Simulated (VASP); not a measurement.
# Hf(0001), layer by layer

A slab of 7 layers with Hf(0001) faces, not relaxed. Computed with PBE in VASP (a plane-wave cutoff of 300 eV and 15 × 15 × 1 k-points). The curves give the density of states an atom of a layer. Energies come in steps of 0.2 eV.

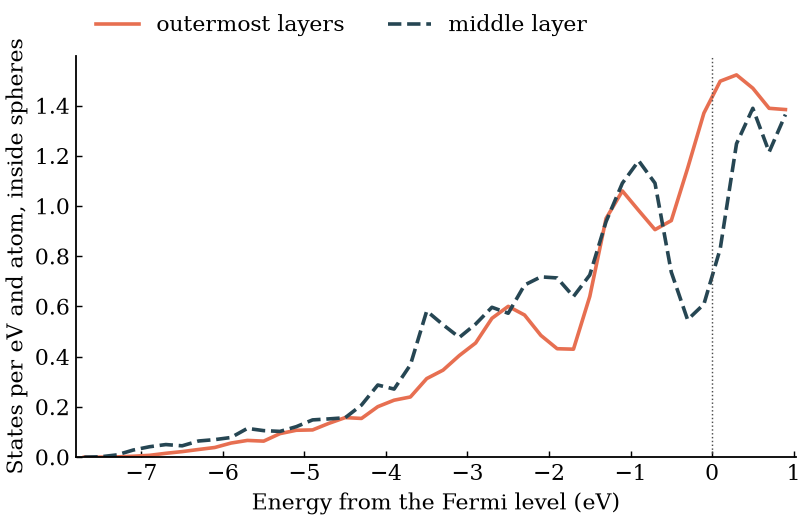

On average between 0 and 1 eV the outermost layers have 1.5 states per eV and atom, the middle layer 1.2. Between −4 and −2 eV the outermost layers have 0.42 states per eV and atom on average, the middle layer 0.53. Spin–orbit coupling is left out.

The run (VASP, SCF and DOS, PBE, Hf, 7 atoms, k-mesh 15×15×1, cutoff 300 eV) took 67 s on 2 MPI ranks of AMD EPYC 7R43 (Zen 3), shared host.
